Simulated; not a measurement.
## Simulated STM of Au(100)-(3x1)-Sb, bridge site

What would an STM show on Au(100)-(3x1)-Sb, bridge site at several biases?

Main program and level: unnamed code; plane-wave DFT, r2SCAN, built-in PAW, in the first sound run; inputs show where later runs differ.

### 1. The structure

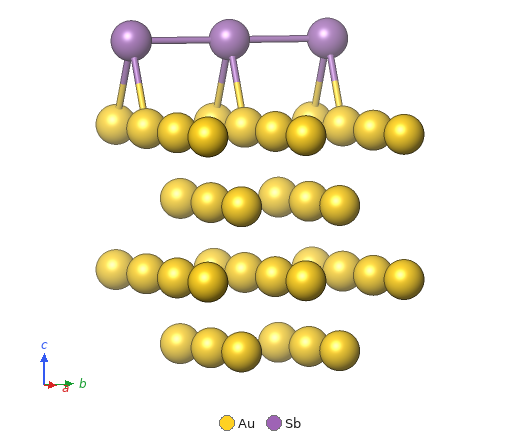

Start, viewed from the side, with the c axis up; gold yellow, antimony purple. 1×2×1 cells are drawn. Bonds to atoms that aren't drawn are left out. Some periodic images of atoms are drawn too.

The cell holds 13 atoms: 12 Au and 1 Sb. Its edges and angles: a = 8.655 Å, b = 2.885 Å, c = 25.525 Å, α = 90.0°, β = 90.0°, γ = 90.0°. Vacuum lies along c.

### 2. Relaxation

The structure is relaxed first, because levels and dipoles at a surface follow the positions of the outer atoms.

Input file input.yaml:

```yaml
crystal:
  lattice:
    - [8.6549870017, 0.0, 0.0]
    - [0.0, 2.8849956672, 0.0]
    - [0.0, 0.0, 25.5250363823]
  atoms:
    - { symbol: Au, position: [0.16666667, 0.5, 0.3330063814] }
    - { symbol: Au, position: [0.5, 0.5, 0.3330063814] }
    - { symbol: Au, position: [0.83333333, 0.5, 0.3330063814] }
    - { symbol: Au, position: [0.0, 0.0, 0.4129279129] }
    - { symbol: Au, position: [0.33333333, 0.0, 0.4129279129] }
    - { symbol: Au, position: [0.66666667, 0.0, 0.4129279129] }
    - { symbol: Au, position: [0.16666667, 0.5, 0.4928494444] }
    - { symbol: Au, position: [0.5, 0.5, 0.4928494444] }
    - { symbol: Au, position: [0.83333333, 0.5, 0.4928494444] }
    - { symbol: Au, position: [0.0, 0.0, 0.572770976] }
    - { symbol: Au, position: [0.33333333, 0.0, 0.572770976] }
    - { symbol: Au, position: [0.66666667, 0.0, 0.572770976] }
    - { symbol: Sb, position: [0.1666666667, 0.0, 0.6669936186] }
kpoints:
  mp_grid: { grid: [4, 10, 1] }
hamiltonian:
  xc: r2scan
scf:
  occupations: { method: fermi_dirac, width: 0.1 }
  convergence: { dr2_threshold: 1.0e-08 }
efield:
  axis: 3
  dipole_correction: true
  ramp_position: 0.97
  ramp_width: 0.06
relax:
  f_tol: 0.015
  max_steps: 90
  constraints: [{ sites: [0, 1, 2, 3, 4, 5] }]
output:
  write_potential: true
  write_density: true
  volumetric_format: npy
```

Started as:

```console
$ dft run input.yaml --threads 4 --pin off --max-ram 12288MiB --backend cpu --events-out ev --progress --plain --runs-dir out
```

Numbers of over 12 decimals in the logs are rounded to 6 here.

The program printed:

```text
Engine: dft, aarch64-unknown-linux-gnu
Pseudopotentials: kind: paw
Pseudopotential: Au, paw, valence charge 19, recommended cutoff 500 eV (meta_gga), Au.paw
Pseudopotential: Sb, paw, valence charge 15, recommended cutoff 500 eV (meta_gga), Sb.paw
Functional definition: r2SCAN
  parameter k0 = 0.174
  parameter k1 = 0.065
  parameter a1 = 4.9479
  exchange = r2scan_x(k0 = k0, k1 = k1, a1 = a1)
  correlation = r2scan_c
Crystal: 13 atoms, lattice volume = 637.350 Å³
Basis set: ecut = 500 eV, 16233 PW (Γ), exchange–correlation on 256×96×768 points (64 copies of the dense FFT grid, shifted against one another)
Bands: 146, of which v1, the nominal top of the filled ones, is band 122 counted from 1 (121 counted from 0)
Symmetry: 4 space group operations
Space group: Pmm2 (ITA 25), of the structure as read, at distance tolerance 8.6e-5 Å
k-points: 18 of 40
Non-local potential: Au, projectors of the file, l = 0: 3, l = 1: 2, l = 2: 2, l = 3: 1
Non-local potential: Sb, projectors of the file, l = 0: 2, l = 1: 2, l = 2: 2, l = 3: 2
PAW form: soft (Blöchl's): semilocal exchange-correlation on the pseudo side does not see the compensation charge
PAW frozen core: Au, regenerated for the run's functional (the file was generated under x = pbe(κ = 0.804, μ = 0.219515), c = pbe(β = 0.066725))
PAW frozen core: Sb, regenerated for the run's functional (the file was generated under x = pbe(κ = 0.804, μ = 0.219515), c = pbe(β = 0.066725))
PAW one-centre angular grid: Au, 590 points (default); XC on 160 Gauss nodes
PAW one-centre angular grid: Sb, 590 points (default); XC on 160 Gauss nodes
Initial density: superposition of atomic densities (neutral atoms: chi_scale 0, normalization atom), corrected by the library's trained network
Initial wavefunctions: pseudopotential atomic-orbital guess
Functional: x = r2scan, c = r2scan; τ floored in thin density (d = 2e-4 eV/Å³)
SCF iter   1: F=—  HF=-164458.244042 eV  |F-HF|=—  |Δ(HF+E_count)|=         —  Δρ=8.54e-3  dr2=9.97e-1  dr2_τ=4.74e-2  ethr=1.77e-3  p=0.053 e·Å  D=1.50e-2 V/Å  ΔV_dip=-0.38 eV  dr2_dipole=2.27e-1  V_vac-E_F(+/−)=4.48/4.86 eV  ⟨swp⟩=7.2  Hψ=10745  notcnv=0  defer=140
efield: sawtooth ramp at fractional position 0.9700 (set: `efield.ramp_position`, or a place that a band, a saddle search or an elastic batch's reference lends), width 0.0600; the density the first Hamiltonian is built on has a dipole p = 0.053 e·Å; the dipole correction subtracts the counter field D = 1.50e-2 V/Å, which shifts the + side's vacuum level by -0.38 eV against the − side's; the planar-averaged density in the ramp window peaks in size at 1.1e-5 e/Å³
preconditioner: auto → LDOS  [metal: Δε(μ)=0.067 eV  Ē_g=9.154 eV  σ=0.100 eV  W_gap=0.16  n_scr=122 (ndim 8)  ℏωp=17.2 eV  f_vac=0.586  D(μ)=4.70/eV (n_scr^D=22)  β→1.0]
SCF iter   2: F=—  HF=-164458.360491 eV  |F-HF|=—  |Δ(HF+E_count)|=   1.16e-1  Δρ=9.56e-3  dr2=5.99e-1  dr2_τ=7.27e-2  ethr=4.10e-4  p=0.091 e·Å  D=2.59e-2 V/Å  ΔV_dip=-0.66 eV  dr2_dipole=2.11e-2  V_vac-E_F(+/−)=4.37/5.04 eV  ⟨swp⟩=2.7  Hψ=5090  notcnv=0  defer=230
SCF iter   3: F=—  HF=-164458.191701 eV  |F-HF|=—  |Δ(HF+E_count)|=   1.69e-1  Δρ=7.33e-4  dr2=3.58e-3  dr2_τ=1.13e-3  ethr=2.46e-4  p=0.088 e·Å  D=2.50e-2 V/Å  ΔV_dip=-0.64 eV  dr2_dipole=6.00e-5  V_vac-E_F(+/−)=4.41/5.05 eV  ⟨swp⟩=2.1  Hψ=3887  notcnv=0  defer=230
SCF iter   4: F=—  HF=-164458.192613 eV  |F-HF|=—  |Δ(HF+E_count)|=   9.12e-4  Δρ=3.39e-4  dr2=9.27e-4  dr2_τ=5.70e-5  ethr=1.47e-6  p=0.091 e·Å  D=2.60e-2 V/Å  ΔV_dip=-0.66 eV  dr2_dipole=8.02e-6  V_vac-E_F(+/−)=4.41/5.07 eV  ⟨swp⟩=3.0  Hψ=6018  notcnv=0  defer=227
SCF iter   5: F=—  HF=-164458.192526 eV  |F-HF|=—  |Δ(HF+E_count)|=   8.71e-5  Δρ=1.25e-4  dr2=1.55e-4  dr2_τ=1.03e-5  ethr=3.82e-7  p=0.091 e·Å  D=2.57e-2 V/Å  ΔV_dip=-0.66 eV  dr2_dipole=3.11e-6  V_vac-E_F(+/−)=4.41/5.07 eV  ⟨swp⟩=2.0  Hψ=3655  notcnv=0  defer=227
SCF iter   6: F=—  HF=-164458.192532 eV  |F-HF|=—  |Δ(HF+E_count)|=   5.87e-6  Δρ=3.24e-5  dr2=8.63e-6  dr2_τ=7.86e-7  ethr=6.36e-8  p=0.091 e·Å  D=2.58e-2 V/Å  ΔV_dip=-0.66 eV  dr2_dipole=1.25e-6  V_vac-E_F(+/−)=4.41/5.07 eV  ⟨swp⟩=2.5  Hψ=4044  notcnv=0  defer=227
SCF iter   7: F=—  HF=-164458.193392 eV  |F-HF|=—  |Δ(HF+E_count)|=   8.60e-4  Δρ=1.27e-5  dr2=1.42e-6  dr2_τ=8.54e-8  ethr=3.55e-9  p=0.091 e·Å  D=2.57e-2 V/Å  ΔV_dip=-0.66 eV  dr2_dipole=1.20e-8  V_vac-E_F(+/−)=4.41/5.07 eV  ⟨swp⟩=3.0  Hψ=4537  notcnv=0  defer=227
SCF iter   8: F=—  HF=-164458.193392 eV  |F-HF|=—  |Δ(HF+E_count)|=   2.37e-7  Δρ=3.84e-6  dr2=9.80e-8  dr2_τ=5.34e-9  ethr=5.85e-10  p=0.091 e·Å  D=2.57e-2 V/Å  ΔV_dip=-0.66 eV  dr2_dipole=1.67e-8  V_vac-E_F(+/−)=4.41/5.07 eV  ⟨swp⟩=2.0  Hψ=3666  notcnv=0  defer=227
SCF iter   9: F=—  HF=-164458.193392 eV  |F-HF|=—  |Δ(HF+E_count)|=   1.24e-7  Δρ=1.48e-6  dr2=1.40e-8  dr2_τ=1.64e-9  ethr=4.12e-12  p=0.091 e·Å  D=2.57e-2 V/Å  ΔV_dip=-0.66 eV  dr2_dipole=2.97e-10  V_vac-E_F(+/−)=4.41/5.07 eV  ⟨swp⟩=11.2  Hψ=19354  notcnv=0
SCF iter  10: F=-164458.193392 eV  HF=-164458.193392 eV  |F-HF|=3.49e-9  |Δ(HF+E_count)|=   4.63e-9  Δρ=4.71e-7  dr2=1.48e-9  dr2_τ=1.60e-10  ethr=4.12e-12  p=0.091 e·Å  D=2.57e-2 V/Å  ΔV_dip=-0.66 eV  dr2_dipole=2.64e-11  V_vac-E_F(+/−)=4.41/5.07 eV  ⟨swp⟩=9.4  Hψ=17413  notcnv=0
SCF 1 converged in 10 iterations: F = -164458.193392 eV  dr2 = 1.48e-9
  greatest PAW one-centre occupation: 1.003 electrons in one spin orbital (limit 2), on the Au atom at site 10 (counted from 0), in its partial waves of l = 0
relax step   1: F+E_penalty+E_count = -164458.19339227 eV  Δ(F+E_penalty+E_count) = +0.000e0 eV  max|allowed force component| = 8.560e-1 eV/Å  Δτ_max = 0.0000 Å  (10 SCF iters, accepted)
Initial density: handed on by an earlier stage of this run
Initial wavefunctions: those handed on with the density
iter 1 solved again at ethr=7.41e-5 eV; its pass at ethr=3.10e-3 eV (dr2=1.80e-1 eV) is discarded
SCF iter   1: F=—  HF=-164456.268797 eV  |F-HF|=—  |Δ(HF+E_count)|=         —  Δρ=4.04e-3  dr2=1.59e-1  dr2_τ=1.44e1  ethr=7.41e-5  p=0.091 e·Å  D=2.57e-2 V/Å  ΔV_dip=-0.66 eV  dr2_dipole=2.71e-2  V_vac-E_F(+/−)=4.38/5.04 eV  ⟨swp⟩=2.0  Hψ=10495  notcnv=0  defer=228
[...]
NSCF: frozen V_eff on 18 k-points
the band table was solved once a step of the walk had ended and its energy, with any forces and stress, was formed, with the checks that follow a solve (14155 applications of the Hamiltonian). They found nothing against the state; the energy, forces and stress were not computed again (output.eigenvalues in the input reference)
iter 1 solved again at ethr=3.87e-12 eV; its pass at ethr=3.10e-3 eV (dr2=9.42e-9 eV) is discarded
SCF iter   1: F=—  HF=-164458.423108 eV  |F-HF|=—  |Δ(HF+E_count)|=         —  Δρ=1.28e-6  dr2=9.26e-9  dr2_τ=5.88e-10  ethr=3.87e-12  p=0.093 e·Å  D=2.63e-2 V/Å  ΔV_dip=-0.67 eV  dr2_dipole=2.44e-10  V_vac-E_F(+/−)=4.41/5.08 eV  ⟨swp⟩=2.1  Hψ=9078  notcnv=0
efield: sawtooth ramp at fractional position 0.9700 (kept from the solve that this one continues, or follows in the run), width 0.0600; the density the first Hamiltonian is built on has a dipole p = 0.093 e·Å; the dipole correction subtracts the counter field D = 2.63e-2 V/Å, which shifts the + side's vacuum level by -0.67 eV against the − side's; the planar-averaged density in the ramp window peaks in size at 1.5e-5 e/Å³
preconditioner: auto → LDOS  [metal: Δε(μ)=0.025 eV  Ē_g=9.059 eV  σ=0.100 eV  W_gap=0.06  n_scr=122 (ndim 8)  ℏωp=17.2 eV  f_vac=0.584  D(μ)=4.98/eV (n_scr^D=22)  β→1.0]
iter 2 met the thresholds in force, and the SCF goes on: an eigenvalue changes by 6.21 meV, over its tolerance of 3.16 meV (output.eigenvalues, Limitations)
SCF iter   2: F=-164458.423108 eV  HF=-164458.423108 eV  |F-HF|=6.98e-10  |Δ(HF+E_count)|=   1.30e-8  Δρ=6.61e-7  dr2=4.92e-9  dr2_τ=2.17e-10  ethr=3.81e-12  p=0.093 e·Å  D=2.63e-2 V/Å  ΔV_dip=-0.67 eV  dr2_dipole=3.88e-11  V_vac-E_F(+/−)=4.41/5.08 eV  ⟨swp⟩=9.6  Hψ=17487  notcnv=0
iter 3 met the thresholds in force, and the SCF goes on: an eigenvalue changes by 5.78 meV, over its tolerance of 3.16 meV (output.eigenvalues, Limitations)
SCF iter   3: F=-164458.423108 eV  HF=-164458.423108 eV  |F-HF|=1.16e-9  |Δ(HF+E_count)|=   1.05e-9  Δρ=3.93e-7  dr2=1.70e-9  dr2_τ=8.91e-11  ethr=2.02e-12  p=0.093 e·Å  D=2.63e-2 V/Å  ΔV_dip=-0.67 eV  dr2_dipole=3.12e-11  V_vac-E_F(+/−)=4.41/5.08 eV  ⟨swp⟩=7.2  Hψ=17029  notcnv=0
Mixer restart at iter 3: flushing history
SCF iter   4: F=-164458.423108 eV  HF=-164458.423108 eV  |F-HF|=1.83e-7  |Δ(HF+E_count)|=   8.18e-9  Δρ=9.05e-7  dr2=1.25e-7  dr2_τ=3.53e-10  ethr=1.00e-12  p=0.093 e·Å  D=2.63e-2 V/Å  ΔV_dip=-0.67 eV  dr2_dipole=6.00e-8  V_vac-E_F(+/−)=4.41/5.08 eV  ⟨swp⟩=3.0  Hψ=5310  notcnv=0  κ⁻¹=1.0e0(r=1)
SCF iter   5: F=-164458.423108 eV  HF=-164458.423108 eV  |F-HF|=1.88e-7  |Δ(HF+E_count)|=  3.20e-10  Δρ=8.48e-7  dr2=1.27e-7  dr2_τ=4.28e-10  ethr=1.00e-12  p=0.093 e·Å  D=2.63e-2 V/Å  ΔV_dip=-0.67 eV  dr2_dipole=6.32e-8  V_vac-E_F(+/−)=4.41/5.08 eV  ⟨swp⟩=2.1  Hψ=3628  notcnv=0  κ⁻¹=1.4e-2(r=2)
SCF iter   6: F=-164458.423108 eV  HF=-164458.423108 eV  |F-HF|=8.29e-9  |Δ(HF+E_count)|=   4.95e-9  Δρ=3.53e-7  dr2=8.33e-9  dr2_τ=9.44e-11  ethr=1.00e-12  p=0.093 e·Å  D=2.63e-2 V/Å  ΔV_dip=-0.67 eV  dr2_dipole=8.97e-11  V_vac-E_F(+/−)=4.41/5.08 eV  ⟨swp⟩=8.7  Hψ=17973  notcnv=0
SCF 5 converged in 6 iterations: F = -164458.423108 eV  dr2 = 8.33e-9
NSCF: frozen V_eff on 18 k-points
the band table was solved once a step of the walk had ended and its energy, with any forces and stress, was formed, with the checks that follow a solve (10513 applications of the Hamiltonian). They found nothing against the state; the energy, forces and stress were not computed again (output.eigenvalues in the input reference)
WARN: The output density's exchange-correlation potential varies sharply where the density is thin. Do not read a vacuum level from v_tot or v_xc, or from such a field of the output density. On a cell that repeats whose density bears no net charge and no dipole along the vacuum's axis use v_es (v_loc + v_h of the components); under efield.dipole_correction with no amplitude use v_es + v_field, which holds any externa [...]
SCF converged after 6 iterations
an eigenvalue changed by more than its tolerance at an iteration that met the thresholds in force, so the SCF went on 2 times, its first undamped step at iteration 3: the last check found none over its tolerance
Free energy (F): -164458.423108 eV
Harris-Foulkes:  -164458.423108 eV  (|F-HF|=8.29e-9)
Internal energy: -164458.262691 eV  (E = F + TS)
E sigma→0 (E₀):  -164458.342899 eV
Entropy (-TS):   -0.160417 eV (-12.340 meV/atom)
Fermi energy:    3.985919 eV
Dipole field:    D = 0.026332 V/Å  (p = 0.092746 e·Å, saw-weighted, corrected)
Work function:   Φ+ = 4.4113 eV   Φ− = 5.0834 eV
Levels:          The Fermi level and band energies are counted from a zero that moves with the ramp; work functions are not
--- Per-component energies (eV) ---
  E_band       = -6686.163343
  E_kinetic    = 7468.193043
  E_local      = -402886.012888  (includes V_loc(G=0)·N_el)
  E_nonlocal   = 1274.526799
  E_hartree    = 197992.007884
  E_xc         = -2738.233240
  E_vxc        = -3777.022770  (∫ρ·V_xc dr)
  E_paw        = -121378.630457  (= ΣΔE_a)
  E_vpaw       = -5014.720145  (= ΣTr[D̂ρ^β])
  E_aug_tail   = 0.008486  (compensation charges beyond the density's cutoff)
  E_vtau       = 259.568759  (kinetic-family band-sum trace: ∫τ·v_τ [+ j·A + Jᵃ·Aᵃ] dr)
  E_efield     = 0.001221  (sawtooth field / dipole correction)
  E_vefield    = 5.243866  (∫n·V_field dr)
  E_ewald      = 155811.486310
  E_core_change = -1.609848  (= ΣΔE_core)
  E_smearing   = -0.160417  (= −TS)
  E_closure    = -0.000000  (closes the sum)
  Σ components = -164458.423108   (vs F -164458.423108, Δ=0.00e0)
--- Forces (eV/Å), atoms counted from 1 ---
  atom   1  Au     0.00000000    -0.00000000    -0.11303913
  atom   2  Au     0.03852019    -0.00000000    -0.16473235
  atom   3  Au    -0.03852019     0.00000000    -0.16473235
  atom   4  Au     0.08440138     0.00000000     0.14035004
  atom   5  Au    -0.08440138    -0.00000000     0.14035004
  atom   6  Au    -0.00000000     0.00000000     0.16330779
  atom   7  Au     0.00000000     0.00000000    -0.01307128
  atom   8  Au     0.00033547    -0.00000000     0.00170135
  atom   9  Au    -0.00033547     0.00000000     0.00170135
  atom  10  Au    -0.00037571    -0.00000000     0.00753921
  atom  11  Au     0.00037571     0.00000000     0.00753921
  atom  12  Au     0.00000000     0.00000000    -0.00886705
  atom  13  Sb    -0.00000000    -0.00000000     0.00197433
  max |Σ_I F_I| component: 2.12e-5 eV/Å
--- Band table (eV; the first three rows and the last of 18) ---
  k-point 0: bands = [... 118 lower, 1.8147, 1.8618, 1.9479, 2.1780, 2.5606, 3.3924, 3.9844, 4.8453, ... 20 higher]
  k-point 1: bands = [... 118 lower, 1.7854, 1.9410, 1.9611, 2.5020, 2.9959, 3.7789, 4.2934, 5.3076, ... 20 higher]
  k-point 2: bands = [... 118 lower, 1.9660, 2.1109, 2.4774, 3.2054, 3.7745, 4.5778, 4.9689, 6.0158, ... 20 higher]
  k-point 17: bands = [... 118 lower, 4.3856, 4.7346, 4.7500, 4.9989, 5.3061, 5.3670, 5.4558, 6.3874, ... 20 higher]
--- Relaxed structure (4 steps of the walk, 4 accepted, 0 SCFs on fresh bases) ---
  F+E_penalty+E_count = -164458.42310806 eV   max|allowed force component| = 1.304e-2 eV/Å
  atoms:
    - { symbol: Au, position: [0.166667, 0.500000, 0.333006] }
    - { symbol: Au, position: [0.500000, 0.500000, 0.333006] }
    - { symbol: Au, position: [0.833333, 0.500000, 0.333006] }
    - { symbol: Au, position: [1.6666666615193184e-9, 0.0, 0.412928] }
    - { symbol: Au, position: [0.333333, 0.0, 0.412928] }
    - { symbol: Au, position: [0.666667, 0.0, 0.412928] }
    - { symbol: Au, position: [0.166667, 0.500000, 0.496942] }
    - { symbol: Au, position: [0.496596, 0.500000, 0.494723] }
    - { symbol: Au, position: [0.836737, 0.500000, 0.494723] }
    - { symbol: Au, position: [-0.015222, 0, 0.580363] }
    - { symbol: Au, position: [0.348556, 0, 0.580363] }
    - { symbol: Au, position: [0.666667, 0, 0.575112] }
    - { symbol: Sb, position: [0.166667, 0, 0.664072] }
```

Wall time 9.5 min (4 threads of Arm Neoverse V1, shared host); peak memory 4.6 GiB; 38 min of CPU time.

The steps of the relaxation:

```
step  energy less that of the first step (eV)  largest force component (eV/Å)
   1                                   0.0000                          0.8560
   2                                  -0.2165                          0.2490
   3                                  -0.2286                          0.0856
   4                                  -0.2297                          0.0130
```

Forces are held to the 4 operations that the run works with; a distortion that breaks them can't arise in this run.

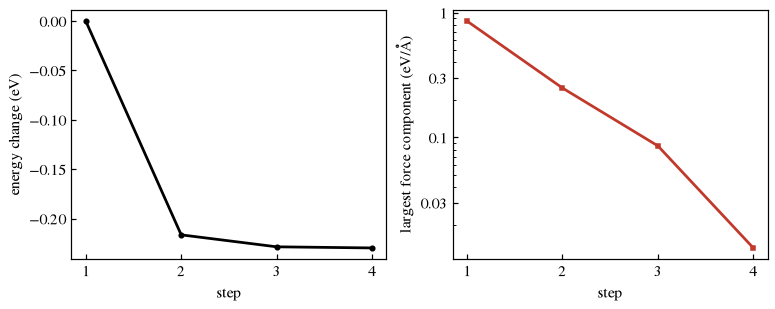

Energy and largest force along the relaxation.

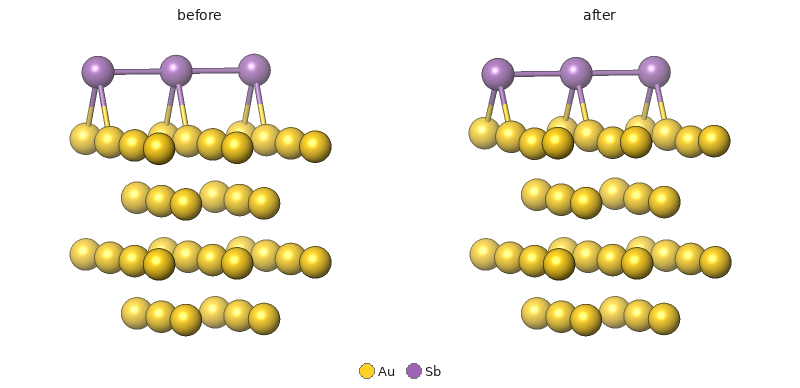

Before and after, at one scale. Bonds to atoms that aren't drawn are left out.

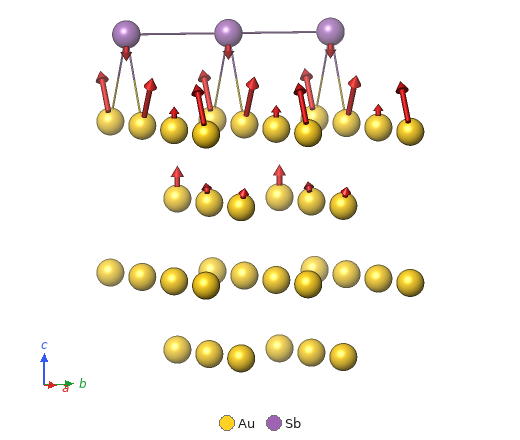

Displacements in the relaxation, exaggerated; the longest in the cell stands for 0.23 Å. Bonds to atoms that aren't drawn are left out. 1×2×1 cells are drawn. Some periodic images of atoms are drawn too.

The atoms that moved most (Å):

```
atom      dx     dy      dz  length
Au11   0.132  0.000   0.194   0.234
Au10  -0.132  0.000   0.194   0.234
 Au7   0.000  0.000   0.104   0.104
Sb13   0.000  0.000  -0.075   0.075
Au12   0.000  0.000   0.060   0.060
 Au9   0.029  0.000   0.048   0.056
 Au8  -0.029  0.000   0.048   0.056
```

The relaxed structure:

```cif
data_structure
_symmetry_space_group_name_H-M 'P 1'
_symmetry_Int_Tables_number 1
_cell_length_a 8.6550
_cell_length_b 2.8850
_cell_length_c 25.5250
_cell_angle_alpha 90.000
_cell_angle_beta 90.000
_cell_angle_gamma 90.000
_cell_volume 637.35
loop_
_atom_site_label
_atom_site_type_symbol
_atom_site_fract_x
_atom_site_fract_y
_atom_site_fract_z
_atom_site_occupancy
Au1 Au 0.16667 0.50000 0.33301 1
Au2 Au 0.50000 0.50000 0.33301 1
Au3 Au 0.83333 0.50000 0.33301 1
Au4 Au 0.00000 0.00000 0.41293 1
Au5 Au 0.33333 0.00000 0.41293 1
Au6 Au 0.66667 0.00000 0.41293 1
Au7 Au 0.16667 0.50000 0.49694 1
Au8 Au 0.49660 0.50000 0.49472 1
Au9 Au 0.83674 0.50000 0.49472 1
Au10 Au 0.98478 0.00000 0.58036 1
Au11 Au 0.34856 0.00000 0.58036 1
Au12 Au 0.66667 0.00000 0.57511 1
Sb13 Sb 0.16667 0.00000 0.66407 1
```

Numbers from this step:

| Quantity | Value |
| --- | --- |
| energy at zero smearing | -164458.3429 eV |
| work function, upper face | 4.411 eV |
| work function, lower face | 5.083 eV |
| dipole along the normal | 0.09275 e·Å |
| step between the vacuum levels | -0.6721 eV |

The relaxation took 4 steps and lowered the energy by 0.23 eV; the largest force on the free atoms ends at 0.013 eV/Å.

The work function of the upper face is 4.41 eV.

[end of part 1 of 3]

[Logs are printed without paths, hosts, clocks, repeated set-up lines and the standing remarks that a program may print on its own settings, such as how far it seeks lower states.]

[Hosts, paths, dates, database ids (printed as entryN), source tags and the programs' standing remarks are cut or masked in the printed files.]
